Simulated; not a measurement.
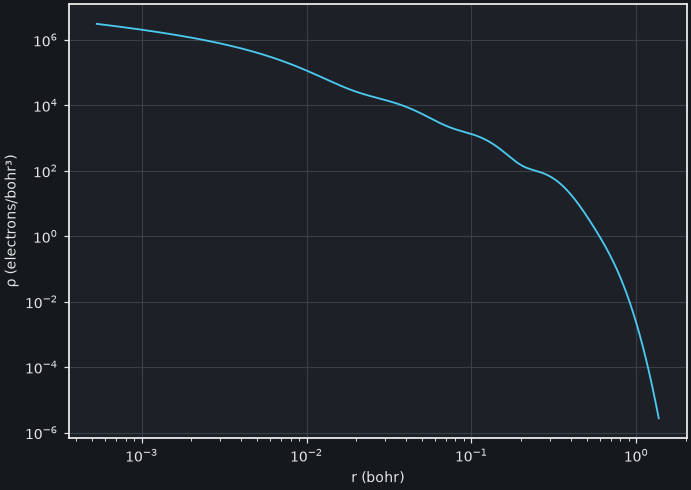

The Pu⁴⁹⁺ ion; electrons: [Kr] 4d8 5s1 (4d3/2: 4, 4d5/2: 4). Computed with the in-house radial solver: Dirac Kohn-Sham, PBE, spin-unpolarised, spherical densities, finite nucleus.

The plot shows the electron density ρ(r) on a logarithmic scale.

### What does the plot show?

The density falls from 3.1×10⁶ electrons/bohr³ at the inner end (r = 0.00053 bohr) to 0.001 at r = 1.05 bohr, a common measure of the size of an atom or ion. The highest occupied orbital, 5s (⟨r⟩ = 0.507 bohr, −2012 eV), is also the most diffuse and sets the fall-off far out: over the last part drawn ln ρ falls by 19 per bohr, against 2√(−2ε) = 24 for the pure exponential. The steps in the slope mark the shells; the radial density has its minima at 0.017, 0.073 and 0.22 bohr.

Time and hardware: the run behind this took 0.1 s of wall time on one thread (processor not recorded).
